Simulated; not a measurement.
# Relaxing Cu(111)/C(111) interface (72 atoms)

How does Cu(111)/C(111) interface (72 atoms) relax, and what do bonds, charges and levels look like afterwards?

Method: Kohn-Sham DFT, PBE, PAW (set soft_2), plane waves.

## (1) The structure

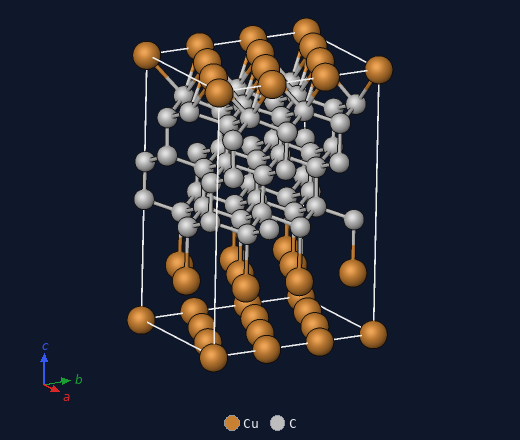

Start, viewed from the side, with the c axis up; copper orange, carbon light grey. Bonds to atoms that aren't drawn are left out. Some periodic images of atoms are drawn too.

The cell holds 72 atoms: 18 Cu and 54 C. Cell: a = 6.718 Å, b = 7.618 Å, c = 10.557 Å, α = 90.0°, β = 90.0°, γ = 100.9°. It derives from Cu and C. Fcc Cu(111), 2 repeat layers, 9 surface cells, strained -0.66 and -0.66 %; diamond-structure C(111), 3 layers, 9 cells, +0.67 and +0.67 %; outer planes 2.18 Å apart and 1.67 Å at the second interface of the periodic stack; not relaxed, displaced by a Gaussian of 0.02 Å. Regions: Cu, 18 atoms (18 Cu); C, 54 atoms (54 C).

Limits known from the start: The host structure and its lattice constant were typed by rule, without a check against the phase diagram.

## (2) Single point at the start

A single point comes first, to see the forces before anything moves.

Contents of input.yaml:

```yaml
crystal:
  lattice:
    - [6.7181, 0.0, 0.0]
    - [-1.43961, 7.48043, 0.0]
    - [0.0, 0.0, 10.55683]
  atoms:
    - { symbol: Cu, position: [0.67432, 0.77999, 0.99993] }
    - { symbol: Cu, position: [0.44531, 0.40971, 0.19695] }
    - { symbol: Cu, position: [0.65819, 0.44474, 0.00103] }
    - { symbol: Cu, position: [0.44365, 0.07353, 0.20149] }
    - { symbol: Cu, position: [0.67106, 0.11181, 0.9971] }
    - { symbol: Cu, position: [0.44464, 0.74207, 0.2019] }
    - { symbol: Cu, position: [0.33574, 0.8885, 0.9977] }
    - { symbol: Cu, position: [0.11561, 0.51766, 0.19564] }
    - { symbol: Cu, position: [0.33324, 0.55858, 0.00138] }
    - { symbol: Cu, position: [0.10512, 0.18329, 0.20229] }
    - { symbol: Cu, position: [0.33885, 0.22555, 0.9973] }
    - { symbol: Cu, position: [0.10736, 0.85396, 0.20296] }
    - { symbol: Cu, position: [0.00283, 0.66232, 0.99852] }
    - { symbol: Cu, position: [0.77897, 0.2934, 0.20306] }
    - { symbol: Cu, position: [0.99784, 0.33193, 0.99921] }
    - { symbol: Cu, position: [0.78033, 0.96329, 0.20081] }
    - { symbol: Cu, position: [0.00074, 0.99843, 0.99673] }
    - { symbol: Cu, position: [0.77907, 0.62885, 0.19745] }
    - { symbol: C, position: [0.66765, 0.4355, 0.45702] }
    - { symbol: C, position: [0.79189, 0.62259, 0.40625] }
    - { symbol: C, position: [0.56776, 0.59028, 0.65072] }
    - { symbol: C, position: [0.67327, 0.43947, 0.60128] }
    - { symbol: C, position: [0.78977, 0.63044, 0.84263] }
    - { symbol: C, position: [0.5648, 0.59098, 0.79322] }
    - { symbol: C, position: [0.67468, 0.77303, 0.45308] }
    - { symbol: C, position: [0.78768, 0.95994, 0.40396] }
    - { symbol: C, position: [0.56609, 0.92246, 0.65028] }
    - { symbol: C, position: [0.67195, 0.76935, 0.60219] }
    - { symbol: C, position: [0.78928, 0.9566, 0.84064] }
    - { symbol: C, position: [0.56276, 0.92131, 0.79519] }
    - { symbol: C, position: [0.34152, 0.55435, 0.45142] }
    - { symbol: C, position: [0.45473, 0.7365, 0.40422] }
    - { symbol: C, position: [0.23231, 0.7009, 0.65058] }
    - { symbol: C, position: [0.34514, 0.54615, 0.60217] }
    - { symbol: C, position: [0.45008, 0.74226, 0.84272] }
    - { symbol: C, position: [0.23089, 0.70121, 0.79388] }
    - { symbol: C, position: [0.00585, 0.32982, 0.45316] }
    - { symbol: C, position: [0.12056, 0.51582, 0.40414] }
    - { symbol: C, position: [0.89381, 0.47561, 0.64902] }
    - { symbol: C, position: [0.00688, 0.32634, 0.60077] }
    - { symbol: C, position: [0.11888, 0.51586, 0.84132] }
    - { symbol: C, position: [0.89641, 0.47853, 0.7917] }
    - { symbol: C, position: [0.6758, 0.1099, 0.4537] }
    - { symbol: C, position: [0.79025, 0.29076, 0.40765] }
    - { symbol: C, position: [0.55965, 0.2555, 0.6473] }
    - { symbol: C, position: [0.67494, 0.11081, 0.60161] }
    - { symbol: C, position: [0.78623, 0.2937, 0.84522] }
    - { symbol: C, position: [0.56525, 0.26125, 0.79067] }
    - { symbol: C, position: [0.34879, 0.88554, 0.45317] }
    - { symbol: C, position: [0.45448, 0.06958, 0.40643] }
    - { symbol: C, position: [0.23609, 0.03203, 0.64816] }
    - { symbol: C, position: [0.33877, 0.88531, 0.5987] }
    - { symbol: C, position: [0.4534, 0.06631, 0.84042] }
    - { symbol: C, position: [0.23326, 0.02932, 0.79136] }
    - { symbol: C, position: [0.00707, 0.66227, 0.45445] }
    - { symbol: C, position: [0.11724, 0.84399, 0.40298] }
    - { symbol: C, position: [0.8989, 0.80999, 0.64778] }
    - { symbol: C, position: [0.01085, 0.66398, 0.59827] }
    - { symbol: C, position: [0.12249, 0.85129, 0.83794] }
    - { symbol: C, position: [0.8984, 0.8106, 0.7969] }
    - { symbol: C, position: [0.34494, 0.21706, 0.45483] }
    - { symbol: C, position: [0.45754, 0.40209, 0.40581] }
    - { symbol: C, position: [0.22756, 0.36951, 0.64492] }
    - { symbol: C, position: [0.34052, 0.21657, 0.59819] }
    - { symbol: C, position: [0.45414, 0.40179, 0.83776] }
    - { symbol: C, position: [0.23259, 0.36579, 0.78828] }
    - { symbol: C, position: [0.01046, 0.99648, 0.45424] }
    - { symbol: C, position: [0.11992, 0.1819, 0.40525] }
    - { symbol: C, position: [0.90249, 0.14511, 0.64854] }
    - { symbol: C, position: [0.01444, 0.99664, 0.5973] }
    - { symbol: C, position: [0.12203, 0.18113, 0.84461] }
    - { symbol: C, position: [0.8976, 0.13881, 0.79064] }
kpoints:
  mp_grid: { grid: [2, 2, 1] }
hamiltonian:
  xc: pbe
scf:
  occupations: { method: fermi_dirac, width: 0.05 }
output:
  forces: true
```

Run with:

```bash
> dft run input.yaml --threads 4 --pin off --max-ram 15872MiB --backend cpu --events-out ev --progress --plain --runs-dir out
```

Numbers of over 12 decimals in the logs are rounded to 6 here.

The log of the run:

```text
Engine: dft, aarch64-unknown-linux-gnu
Pseudopotentials: kind: paw
Pseudopotential: Cu, paw, valence charge 19, recommended cutoff 420 eV (normal), Cu.paw
Pseudopotential: C, paw, valence charge 4, recommended cutoff 420 eV (normal), C.paw
[... 5 lines on functional and potentials left out ...]
Crystal: 72 atoms, lattice volume = 530.526 Å³
Basis set: ecut = 420 eV, 10357 PW (Γ), exchange–correlation on 90×108×144 points (8 copies of the dense FFT grid, shifted against one another)
Bands: 351, of which v1, the nominal top of the filled ones, is band 279 counted from 1 (278 counted from 0)
Symmetry: 1 space group operations
Space group: P1 (ITA 1), of the structure as read, at distance tolerance 8.1e-5 Å
k-points: 4
[... 5 lines on functional and potentials left out ...]
Initial density: superposition of atomic densities (neutral atoms: chi_scale 0, normalization atom), corrected by the library's trained network
Initial wavefunctions: pseudopotential atomic-orbital guess
Functional: x = pbe(κ = 0.804, μ = 0.219515), c = pbe(β = 0.066725)
SCF iter   1: F=—  HF=-132769.681980 eV  |F-HF|=—  |Δ(HF+E_count)|=         —  Δρ=1.61e-2  dr2=5.71e0  ethr=1.77e-3  ⟨swp⟩=5.8  Hψ=5360  notcnv=0  defer=98
preconditioner: auto → Kerker (q_TF=auto, 2.751 Å⁻¹)  [metal: Δε(μ)=0.131 eV  Ē_g=12.300 eV  σ=0.050 eV  W_gap=0.46  n_scr=178 (ndim 8)  ℏωp=32.8 eV  f_vac=0.000  D(μ)=11.48/eV (n_scr^D=66)]
SCF iter   2: F=—  HF=-132769.425923 eV  |F-HF|=—  |Δ(HF+E_count)|=   2.56e-1  Δρ=7.63e-3  dr2=3.03e0  ethr=1.02e-3  ⟨swp⟩=2.0  Hψ=1660  notcnv=0  defer=164
SCF iter   3: F=—  HF=-132769.213989 eV  |F-HF|=—  |Δ(HF+E_count)|=   2.12e-1  Δρ=7.19e-3  dr2=1.22e0  ethr=5.42e-4  ⟨swp⟩=2.0  Hψ=1223  notcnv=0  defer=205
SCF iter   4: F=—  HF=-132769.114557 eV  |F-HF|=—  |Δ(HF+E_count)|=   9.94e-2  Δρ=2.44e-3  dr2=1.76e-1  ethr=2.19e-4  ⟨swp⟩=2.0  Hψ=1346  notcnv=0  defer=225
SCF iter   5: F=—  HF=-132769.092207 eV  |F-HF|=—  |Δ(HF+E_count)|=   2.23e-2  Δρ=8.25e-4  dr2=1.94e-2  ethr=3.16e-5  ⟨swp⟩=1.8  Hψ=1539  notcnv=0  defer=226
SCF iter   6: F=—  HF=-132769.090133 eV  |F-HF|=—  |Δ(HF+E_count)|=   2.07e-3  Δρ=8.63e-4  dr2=6.15e-3  ethr=3.48e-6  ⟨swp⟩=2.0  Hψ=1786  notcnv=0  defer=226
SCF iter   7: F=—  HF=-132769.089411 eV  |F-HF|=—  |Δ(HF+E_count)|=   7.22e-4  Δρ=5.68e-4  dr2=2.21e-3  ethr=1.10e-6  ⟨swp⟩=2.0  Hψ=1991  notcnv=0  defer=226
SCF iter   8: F=—  HF=-132769.088996 eV  |F-HF|=—  |Δ(HF+E_count)|=   4.15e-4  Δρ=9.91e-5  dr2=1.55e-4  ethr=3.97e-7  ⟨swp⟩=2.0  Hψ=1741  notcnv=0  defer=226
SCF iter   9: F=—  HF=-132769.088933 eV  |F-HF|=—  |Δ(HF+E_count)|=   6.27e-5  Δρ=4.25e-5  dr2=2.89e-5  ethr=2.78e-8  ⟨swp⟩=2.0  Hψ=1872  notcnv=0  defer=226
SCF iter  10: F=—  HF=-132769.089131 eV  |F-HF|=—  |Δ(HF+E_count)|=   1.98e-4  Δρ=3.06e-5  dr2=7.02e-6  ethr=5.18e-9  ⟨swp⟩=2.0  Hψ=1967  notcnv=0  defer=226
SCF iter  11: F=—  HF=-132769.089131 eV  |F-HF|=—  |Δ(HF+E_count)|=   6.27e-7  Δρ=2.15e-5  dr2=3.43e-6  ethr=1.26e-9  ⟨swp⟩=2.0  Hψ=2290  notcnv=0  defer=226
SCF iter  12: F=—  HF=-132769.089130 eV  |F-HF|=—  |Δ(HF+E_count)|=   2.67e-7  Δρ=1.01e-5  dr2=1.23e-6  ethr=6.14e-10  ⟨swp⟩=2.0  Hψ=2276  notcnv=0  defer=226
SCF iter  13: F=—  HF=-132769.089130 eV  |F-HF|=—  |Δ(HF+E_count)|=   9.24e-8  Δρ=6.21e-6  dr2=5.86e-7  ethr=2.20e-10  ⟨swp⟩=2.0  Hψ=2275  notcnv=0  defer=226
SCF iter  14: F=—  HF=-132769.089130 eV  |F-HF|=—  |Δ(HF+E_count)|=   3.64e-8  Δρ=2.52e-6  dr2=1.67e-7  ethr=1.05e-10  ⟨swp⟩=2.0  Hψ=1215  notcnv=0  defer=226
SCF iter  15: F=-132769.089130 eV  HF=-132769.089130 eV  |F-HF|=2.57e-8  |Δ(HF+E_count)|=   1.57e-8  Δρ=1.21e-6  dr2=2.63e-8  ethr=1.79e-11  ⟨swp⟩=3.0  Hψ=3492  notcnv=0
SCF 1 converged in 15 iterations: F = -132769.089130 eV  dr2 = 2.63e-8
  greatest PAW one-centre occupation: 1.000 electrons in one spin orbital (limit 2), on the Cu atom at site 0 (counted from 0), in its partial waves of l = 0
SCF converged after 15 iterations
Free energy (F): -132769.089130 eV
Harris-Foulkes:  -132769.089130 eV  (|F-HF|=2.57e-8)
Internal energy: -132768.980743 eV  (E = F + TS)
E sigma→0 (E₀):  -132769.034937 eV
Entropy (-TS):   -0.108387 eV (-1.505 meV/atom)
Fermi energy:    14.574152 eV
--- Per-component energies (eV) ---
  E_band       = -6102.619189
  E_kinetic    = 10319.146659
  E_local      = -127425.316833  (includes V_loc(G=0)·N_el)
  E_nonlocal   = 8479.058876
  E_hartree    = 58176.795301
  E_xc         = -4224.436759
  E_vxc        = -5322.356763  (∫ρ·V_xc dr)
  E_paw        = -35295.889263  (= ΣΔE_a)
  E_vpaw       = -8506.781390  (= ΣTr[D̂ρ^β])
  E_aug_tail   = 0.005919  (compensation charges beyond the density's cutoff)
  E_ewald      = -42798.344642
  E_smearing   = -0.108387  (= −TS)
  E_closure    = -0.000000  (closes the sum)
  Σ components = -132769.089130   (vs F -132769.089130, Δ=0.00e0)
--- Forces (eV/Å), atoms counted from 1 ---
  atom   1  Cu    -0.23195847    -0.13272979     1.40926025
  atom   2  Cu     0.05623585    -0.22913627     1.05046258
  atom   3  Cu     0.39175356     0.05517277     1.12161479
  atom   4  Cu    -0.01014989     0.09421773     0.58657001
  atom   5  Cu    -0.18021861     0.04060364     1.48102213
  atom   6  Cu     0.03597107     0.06437891     0.58473436
  atom   7  Cu    -0.07442784     0.11615130     1.55902934
  atom   8  Cu    -0.20736175     0.03771371     1.07979022
  atom   9  Cu     0.04420604    -0.05644400     0.99331294
  atom  10  Cu     0.36114742     0.16734906     0.60778356
  atom  11  Cu    -0.30196937    -0.18151130     1.34121725
  atom  12  Cu     0.20347771    -0.17841535     0.48888512
  atom  13  Cu    -0.12291330     0.07332844     1.39083676
  atom  14  Cu    -0.16555476     0.21283987     0.61047774
[...]
atom  71  C      0.01551623    -0.30221360    -2.49992625
  atom  72  C      0.18537671     1.41643032     2.35256194
  max |Σ_I F_I| component: 7.69e-4 eV/Å
```

Wall time 26 s (4 threads of Arm Neoverse V2, shared host); peak memory 3.4 GiB.

Numbers from this run:

```yaml
free_energy: -132769.0891 eV
free_energy_per_atom: -1844.0151 eV/atom
scf_cycles: 15
r_m_s_force_component: 1.102 eV/Å
longest_force: 4.374 eV/Å
fermi_energy: 14.57 eV
```

The r.m.s. force component of 1.1 eV/Å sets the starting point.

Length of the force by element:

```csv
element,coordination,atoms,mean length of the force (eV/Å),spread,least,most
C,all,54,1.97,0.741,0.647,4.37
Cu,all,18,1.08,0.348,0.559,1.60
```

## (3) Relaxation

The atoms are relaxed in the fixed cell, aiming at the force tolerance of the input.

input.yaml, as its differences from that of step 2:

```diff
@@ -15 +15,4 @@
   forces: true
+relax:
+  f_tol: 0.05
+  max_steps: 120
```

The log of the run:

```text
[...]
Crystal: 72 atoms, lattice volume = 530.526 Å³
Basis set: ecut = 420 eV, 10357 PW (Γ), exchange–correlation on 90×108×144 points (8 copies of the dense FFT grid, shifted against one another)
Bands: 351, of which v1, the nominal top of the filled ones, is band 279 counted from 1 (278 counted from 0)
Symmetry: 1 space group operations
[...]
k-points: 4
[...]
SCF iter   1: F=—  HF=-132769.681980 eV  |F-HF|=—  |Δ(HF+E_count)|=         —  Δρ=1.61e-2  dr2=5.71e0  ethr=1.77e-3  ⟨swp⟩=5.8  Hψ=5360  notcnv=0  defer=98
[...]
SCF iter   9: F=-132769.089112 eV  HF=-132769.089137 eV  |F-HF|=2.45e-5  |Δ(HF+E_count)|=   3.01e-5  Δρ=4.21e-5  dr2=2.85e-5  ethr=1.12e-8  ⟨swp⟩=2.5  Hψ=4406  notcnv=0
SCF 1 converged in 9 iterations: F = -132769.089112 eV  dr2 = 2.85e-5
[...]
relax step   1: F+E_penalty+E_count = -132769.08911234 eV  Δ(F+E_penalty+E_count) = +0.000e0 eV  max|allowed force component| = 3.378e0 eV/Å  Δτ_max = 0.0000 Å  (9 SCF iters, dr2 threshold 6.25e-5 eV, accepted)
[...]
relax step   2: F+E_penalty+E_count = -132772.21262911 eV  Δ(F+E_penalty+E_count) = -3.124e0 eV  max|allowed force component| = 1.843e0 eV/Å  Δτ_max = 0.0976 Å  (6 SCF iters, dr2 threshold 1.00e-4 eV, accepted)
[...]
relax step   3: F+E_penalty+E_count = -132774.04363425 eV  Δ(F+E_penalty+E_count) = -1.831e0 eV  max|allowed force component| = 4.102e-1 eV/Å  Δτ_max = 0.2000 Å  (7 SCF iters, dr2 threshold 1.00e-4 eV, accepted)
relax step   4: F+E_penalty+E_count = -132774.55962205 eV  Δ(F+E_penalty+E_count) = -5.160e-1 eV  max|allowed force component| = 3.944e-1 eV/Å  Δτ_max = 0.2000 Å  (8 SCF iters, dr2 threshold 1.05e-5 eV, accepted)
relax step   5: F+E_penalty+E_count = -132774.99237837 eV  Δ(F+E_penalty+E_count) = -4.328e-1 eV  max|allowed force component| = 2.541e-1 eV/Å  Δτ_max = 0.1951 Å  (7 SCF iters, dr2 threshold 9.72e-6 eV, accepted)
relax step   6: F+E_penalty+E_count = -132775.12622881 eV  Δ(F+E_penalty+E_count) = -1.339e-1 eV  max|allowed force component| = 7.348e-2 eV/Å  Δτ_max = 0.1604 Å  (7 SCF iters, dr2 threshold 2.68e-5 eV, accepted)
relax step   7: F+E_penalty+E_count = -132775.15286648 eV  Δ(F+E_penalty+E_count) = -2.664e-2 eV  max|allowed force component| = 2.339e-2 eV/Å  Δτ_max = 0.0965 Å  (9 SCF iters, accepted)
relax step   8: F+E_penalty+E_count = -132775.15617384 eV  Δ(F+E_penalty+E_count) = -3.307e-3 eV  max|allowed force component| = 8.640e-2 eV/Å  Δτ_max = 0.1134 Å  (9 SCF iters, accepted)
[...]
relax step   9: F+E_penalty+E_count = -132775.16030155 eV  Δ(F+E_penalty+E_count) = -4.128e-3 eV  max|allowed force component| = 4.375e-2 eV/Å  Δτ_max = 0.0304 Å  (8 SCF iters, accepted)
SCF converged after 8 iterations
Free energy (F): -132775.160302 eV
[...]
Internal energy: -132775.159468 eV  (E = F + TS)
E sigma→0 (E₀):  -132775.159885 eV
Entropy (-TS):   -0.000834 eV (-0.012 meV/atom)
Fermi energy:    14.773831 eV
[...]
--- Forces (eV/Å), atoms counted from 1 ---
  atom   1  Cu     0.00471112    -0.00275541    -0.04209224
  atom   2  Cu    -0.00534349    -0.00088967     0.01142856
  atom   3  Cu     0.00340929    -0.00377056    -0.04053534
  atom   4  Cu    -0.00493929    -0.00304009     0.01537464
  atom   5  Cu     0.00356408    -0.00377645    -0.04233546
  atom   6  Cu    -0.00369967    -0.00296395     0.01354046
  atom   7  Cu     0.00300713    -0.00396616    -0.04373835
  atom   8  Cu    -0.00346648    -0.00267993     0.01102715
  atom   9  Cu     0.00209025    -0.00477230    -0.04052174
  atom  10  Cu    -0.00785101    -0.00346189     0.01570663
  atom  11  Cu     0.00510455    -0.00209916    -0.04258385
  atom  12  Cu    -0.00563314    -0.00081174     0.01764945
  atom  13  Cu     0.00347343    -0.00398891    -0.04256240
  atom  14  Cu    -0.00243920    -0.00500645     0.01414700
[...]
atom  71  C     -0.00156795     0.00962764     0.00358598
  atom  72  C      0.00896822    -0.00287846     0.03330478
  max |Σ_I F_I| component: 5.07e-4 eV/Å
--- Relaxed structure (9 steps of the walk, 9 accepted, 0 SCFs on fresh bases) ---
  F+E_penalty+E_count = -132775.16030155 eV   max|allowed force component| = 4.375e-2 eV/Å
  atoms:
    - { symbol: Cu, position: [0.581914, 0.820892, 1.019245] }
    - { symbol: Cu, position: [0.377671, 0.453330, 0.216244] }
    - { symbol: Cu, position: [0.581902, 0.487578, 0.019219] }
    - { symbol: Cu, position: [0.377713, 0.120024, 0.216204] }
[...]
- { symbol: C, position: [0.925245, 0.129647, 0.795124] }
```

The job ended after 2.8 min (4 threads; peak memory 3.5 GiB).

Step by step:

```csv
step,energy less that of the first step (eV),largest force component (eV/Å)
1,0.0000,3.3777
2,-3.1235,1.8430
3,-4.9545,0.4102
4,-5.4705,0.3944
5,-5.9033,0.2541
6,-6.0371,0.0735
7,-6.0638,0.0234
8,-6.0671,0.0864
9,-6.0712,0.0437
```

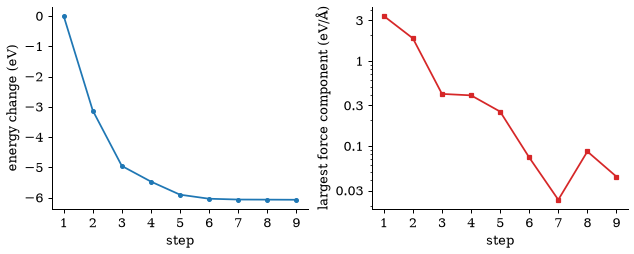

Energy and largest force along the relaxation.

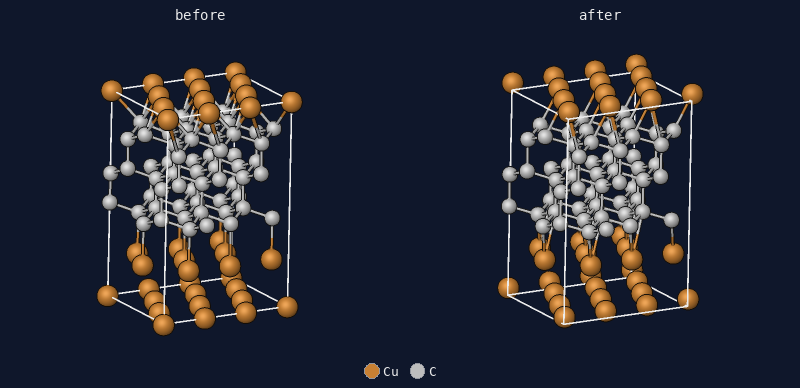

Before and after, at one scale. Bonds to atoms that aren't drawn are left out.

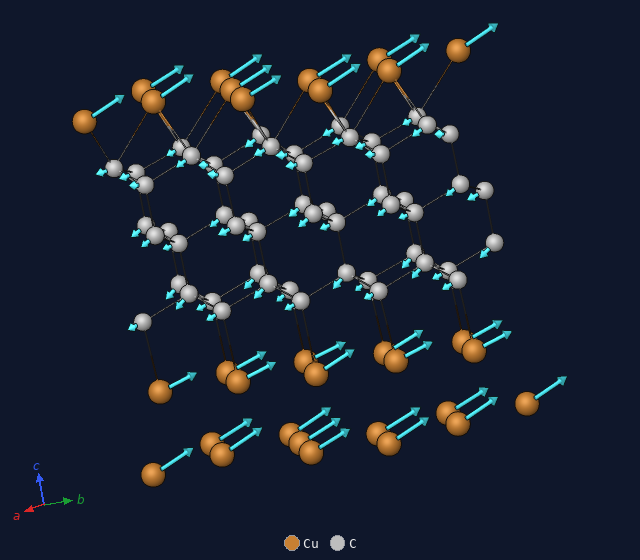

Displacements in the relaxation, exaggerated; the longest in the cell stands for 0.78 Å. Drawn is a slice 4 Å thick, seen at a slant to the bc plane, with neighbouring cells across it. Bonds to atoms that aren't drawn are left out.

The atoms that moved most (Å):

```csv
atom,dx,dy,dz,length
Cu13,-0.657,0.355,0.219,0.778
Cu1,-0.680,0.306,0.204,0.773
Cu5,-0.660,0.318,0.234,0.769
Cu11,-0.664,0.298,0.232,0.763
Cu7,-0.648,0.326,0.227,0.760
Cu17,-0.638,0.334,0.237,0.759
Cu15,-0.619,0.333,0.212,0.734
Cu9,-0.626,0.300,0.188,0.720
```

The relaxation changed the energy by -84.3 meV/atom, and atoms moved by 0.41 Å r.m.s., 0.78 Å at most.

## (4) Local order after relaxation

Density 5.61 g/cm³, 7.368 Å³ an atom.

g(r), total and by pair (bins of 0.2 Å):

```csv
r (Å),total,C-C,C-Cu,Cu-Cu
1.50,2.83,5.05,0.00,0.00
1.70,0.56,0.98,0.00,0.00
1.90,0.00,0.00,0.00,0.00
2.10,0.32,0.00,0.86,0.00
2.30,0.00,0.00,0.00,0.00
2.50,4.92,6.10,1.23,16.46
2.70,0.19,0.00,0.51,0.00
2.90,1.26,2.24,0.00,0.00
3.10,1.27,1.71,0.83,0.00
3.30,0.27,0.00,0.73,0.00
3.50,0.58,0.61,0.31,1.89
3.70,0.70,0.59,0.83,0.87
3.90,1.34,2.06,0.50,0.00
4.10,0.40,0.24,0.71,0.00
4.30,1.46,1.77,0.42,4.93
4.50,1.48,1.47,1.33,2.37
4.70,1.34,1.68,1.07,0.00
4.90,0.42,0.00,1.12,0.00
5.10,1.25,1.21,1.06,2.73
5.30,1.34,1.84,0.83,0.00
5.50,0.49,0.09,1.16,0.00
5.70,1.36,1.45,1.08,2.18
5.90,0.68,0.83,0.56,0.00
6.10,0.43,0.00,1.10,0.31
6.30,0.94,0.79,1.24,0.59
6.50,1.12,1.12,1.29,0.00
6.70,1.72,2.08,0.78,4.17
6.90,1.23,1.31,1.23,0.51
```

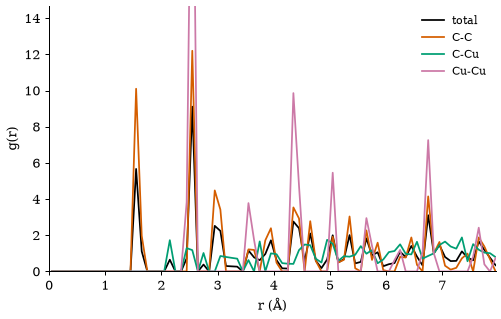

Pair distribution functions, with peaks cut at 14.

(Part 1 of 2 ends here.)

[Logs are printed without paths, hosts, clocks, repeated set-up lines and the standing remarks that a program may print on its own settings, such as how far it seeks lower states.]

[Hosts, paths, dates, database ids (printed as entryN), source tags and the programs' standing remarks are cut or masked in the printed files.]
